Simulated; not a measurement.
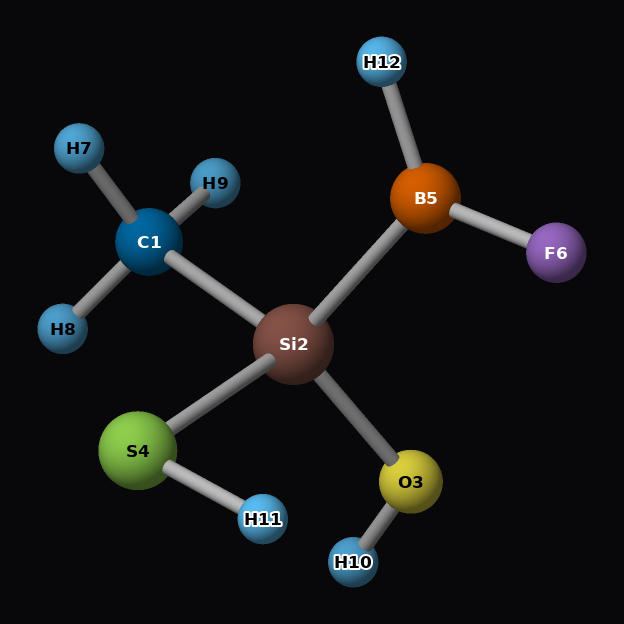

Computed geometry: PBE-D4/def2-SVP optimisation. No frequency run is at hand to confirm it as a minimum.

**How are the neighbours of atom 3 arranged?**

O3 has 2 neighbours (Si2 at 1.69, H10 at 0.97 Å); the arrangement is bent.

**What is the geometry at B5?**

B5 has 3 neighbours (Si2 at 2.02, F6 at 1.34, H12 at 1.23 Å); the arrangement is trigonal planar.

**How are the neighbours of atom 4 arranged?**

S4 has 2 neighbours (Si2 at 2.19, H11 at 1.36 Å); the arrangement is bent.

**What is the geometry at C1?**

C1 has 4 neighbours (Si2 at 1.88, H7 at 1.11, H8 at 1.11, H9 at 1.11 Å); the arrangement is tetrahedral.

**What is the dihedral angle S4–Si2–B5–F6?**

86° in size, that is about perpendicular.

Time and hardware: the calculation behind this (12 atoms in its input) took 2.6 min (wall time) on 2 threads of AMD EPYC 7R13. The host was shared, so the time is rough. The program was a development build.
